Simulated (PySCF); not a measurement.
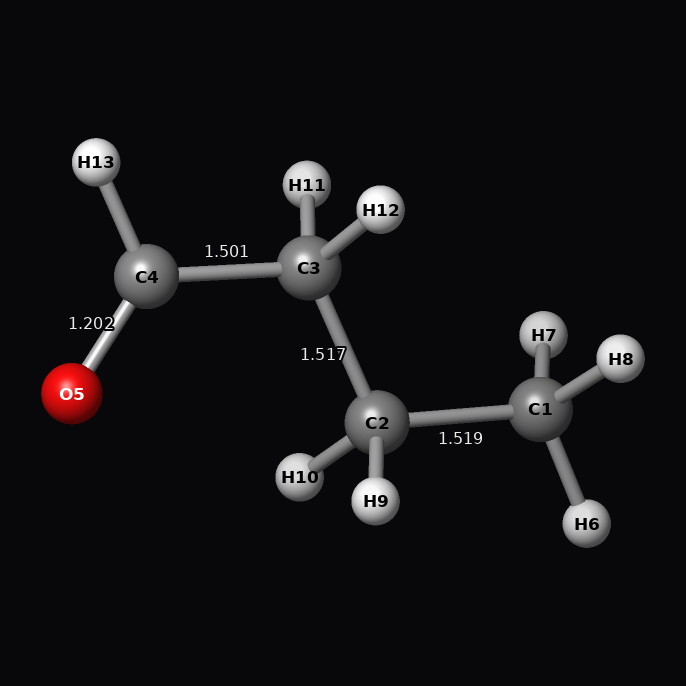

Bond lengths are marked in Å; every bond is drawn as one stick. Computed geometry: PBE0-D3(BJ)/def2-SVP optimisation. No frequency run is at hand to confirm it as a minimum.

### Assign a bond order to each marked bond.

C1–C2 single; C2–C3 single; C3–C4 single; C4–O5 double.

### Give the structure as SMILES.

CCCC=O

The PBE0-D3(BJ)/def2-SVP geometry optimisation behind this (13 atoms in its input) took 42 s on one thread (processor not recorded).
